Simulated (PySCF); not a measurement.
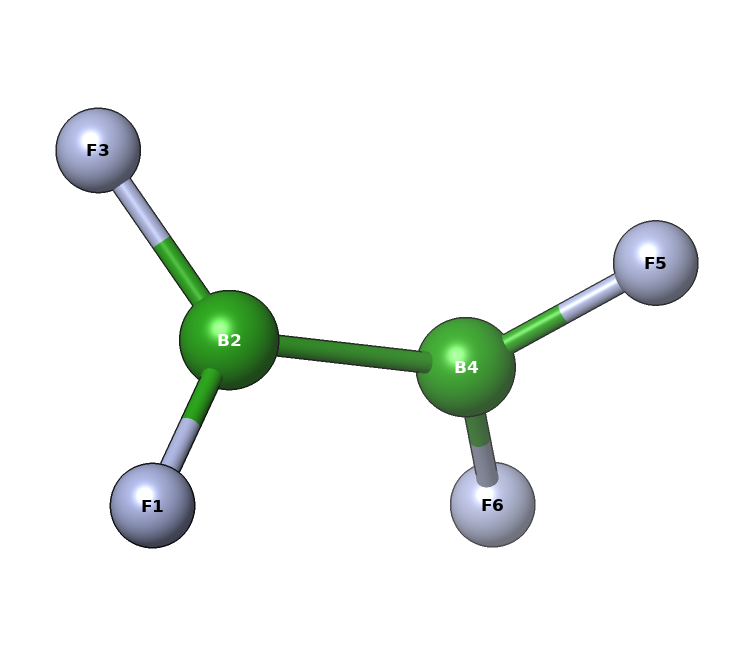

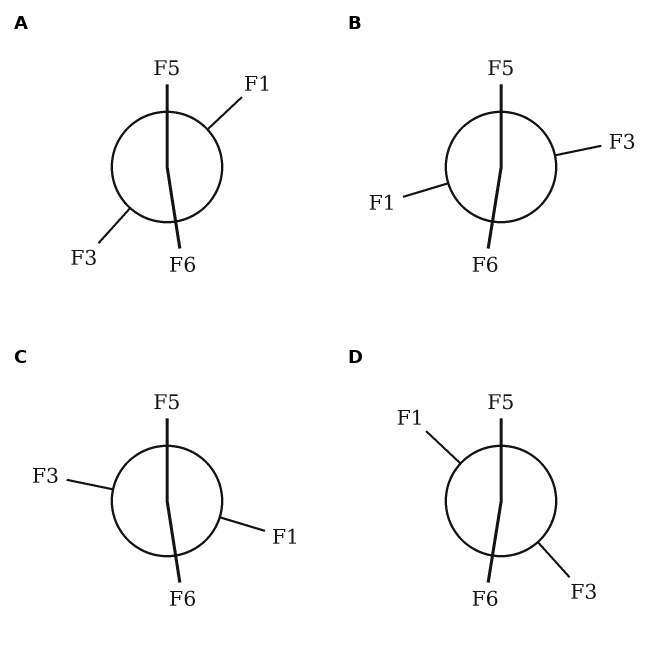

Distant atoms are faded towards the background colour. Bonds that would overlap in a projection are set slightly apart. Geometry: a frame of a GFN2-xTB molecular-dynamics simulation, not a minimum.

### Which Newman projection shows the view along B4–B2, with B4 in front?

B. The torsion angle F5–B4–B2–F1 is −107°, anticlinal.

The PBE0/pcSseg-1 NMR shielding run behind this (6 atoms in its input) needed 13 s of wall time on one thread (processor not recorded).
